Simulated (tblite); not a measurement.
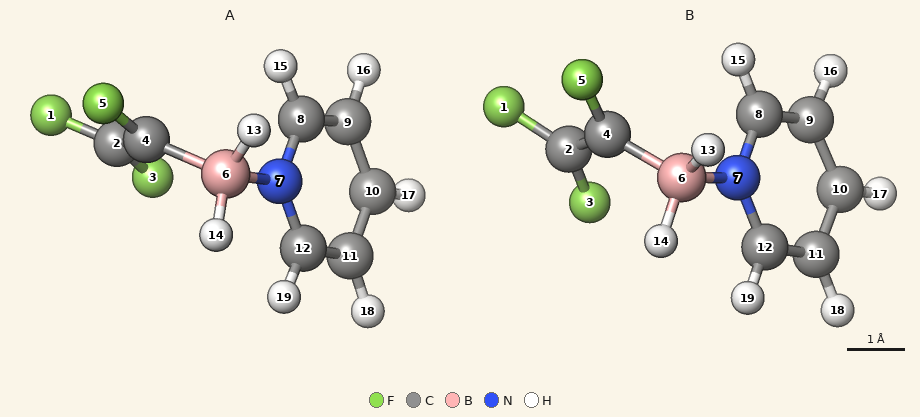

Two geometries of C₇H₇BF₃N, drawn at one scale. One is the start of a relaxation, the other its converged end. The picture is a ball-and-stick view, seen at a tilt.

Level of theory: GFN2-xTB geometry optimisation, gas phase (tblite 0.8.0). 

**Which geometry has the lower energy?**

Structure A is the relaxed one. F3 moves most after the best rigid fit: 0.65 Å. Largest moves by element: F 0.65 Å, H 0.44 Å, C 0.20 Å, B 0.17 Å, N 0.10 Å. Near-neighbour distances that change, for instance: C4–B6 1.565 → 1.617 Å, F1–C2 1.390 → 1.340 Å, B6–N7 1.522 → 1.565 Å, N7–C12 1.369 → 1.328 Å. Bond angles that change, for instance: F1–C2–C4 116.5° → 128.2°, F1–C2–F3 119.8° → 108.8°, C10–C9–H16 114.9° → 121.1°. Groups turn about C4–B6 by about 30°. The energy falls by 0.545 eV in 100 geometry steps. Cost: 1.4 s on 1 thread of Arm Neoverse N1 (shared host).
